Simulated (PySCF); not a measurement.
# C₄H₆O₃Si: what the fields show

```yaml
atoms:
  - { symbol: C, position_ang: [2.2932, -0.3262, 0.5033] }
  - { symbol: C, position_ang: [1.1301, 0.0556, -0.0210] }
  - { symbol: C, position_ang: [0.8401, 1.4670, -0.2684] }
  - { symbol: O, position_ang: [-0.1769, 1.8221, -0.8125] }
  - { symbol: Si, position_ang: [-0.3431, -1.0352, -0.5119] }
  - { symbol: C, position_ang: [-1.8345, -0.2102, 0.3695] }
  - { symbol: O, position_ang: [-1.8293, 0.2136, 1.4983] }
  - { symbol: O, position_ang: [-2.9108, -0.1382, -0.4147] }
  - { symbol: H, position_ang: [3.0614, 0.3871, 0.7673] }
  - { symbol: H, position_ang: [2.5207, -1.3633, 0.6823] }
  - { symbol: H, position_ang: [1.6003, 2.1971, 0.0666] }
  - { symbol: H, position_ang: [-0.1314, -2.3766, 0.0393] }
  - { symbol: H, position_ang: [-0.5854, -1.0308, -1.9498] }
  - { symbol: H, position_ang: [-3.6351, 0.3376, 0.0296] }
```

Geometry: GFN2-xTB.

These are results of PySCF 2.14.0, CAM-B3LYP/def2-SVPD, SCF density, gas phase, not measurements.

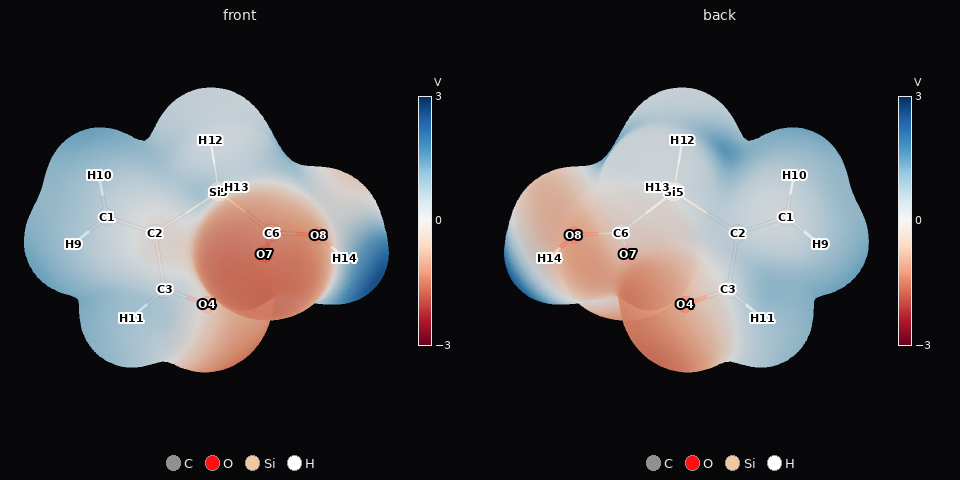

Figure 1. The molecular electrostatic potential painted on the density surface at 0.002 e/bohr³, seen from the front and from behind; the colour scale runs from red (negative) to blue (positive).

Q: Where is the surface potential most negative and most positive?

A: The most negative region (about −1.7 V) lies over O7, the most positive (about +2.5 V) over H14. O7 is a likely acceptor of a hydrogen bond.

Q: How polar is the molecule by this calculation?

A: Its dipole moment is 2.95 D.

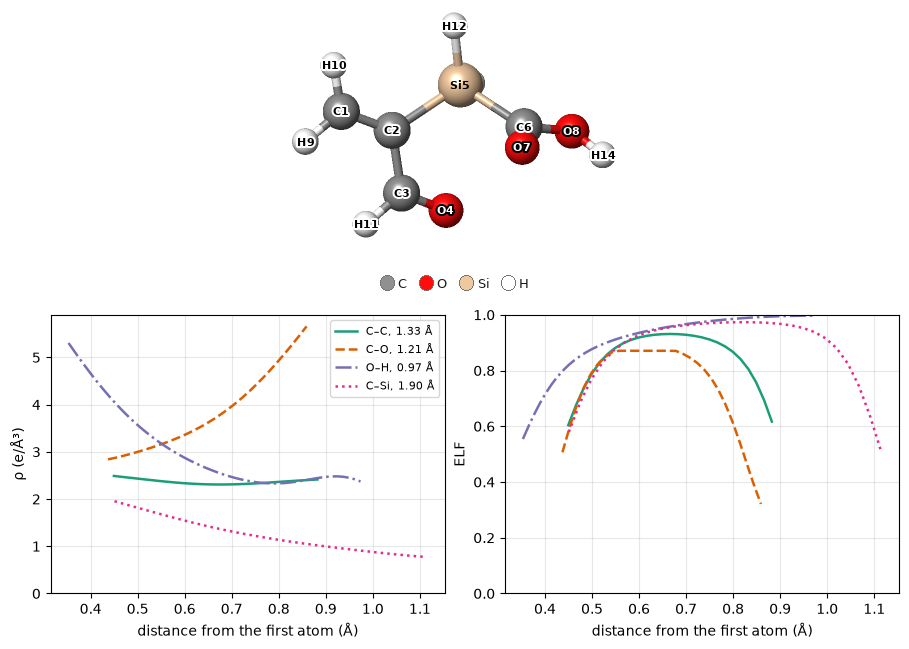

Figure 2. Total electron density and electron localisation function along straight lines between neighbouring atoms. The curves leave out the atomic cores. The structure is drawn too.

Q: What can be read from the curves?

A: C–C (1.33 Å): ρ is about 2.3 e/Å³ halfway; the ELF peaks at about 0.95 between the atoms: a short, multiple covalent bond.
C–O (1.21 Å): the density is about 3.4 e/Å³ at the midpoint; the ELF peaks at about 0.85 between the atoms; a multiple bond.
O–H (0.97 Å): ρ is about 3.7 e/Å³ halfway; the ELF climbs to about 1 towards the hydrogen, as it does in any bond to H: an ordinary covalent bond to hydrogen.
C–Si (1.90 Å): ρ at the midpoint is about 0.94 e/Å³; the ELF peaks at about 1 between the atoms; localised, covalent bonding.

Timing: the TDDFT CAM-B3LYP/def2-SVPD run behind this (14 atoms in its input) took 2.8 min of wall time on one thread of Intel Xeon at 2.5 GHz, with a peak memory of 1 GiB. The host was shared with other jobs.
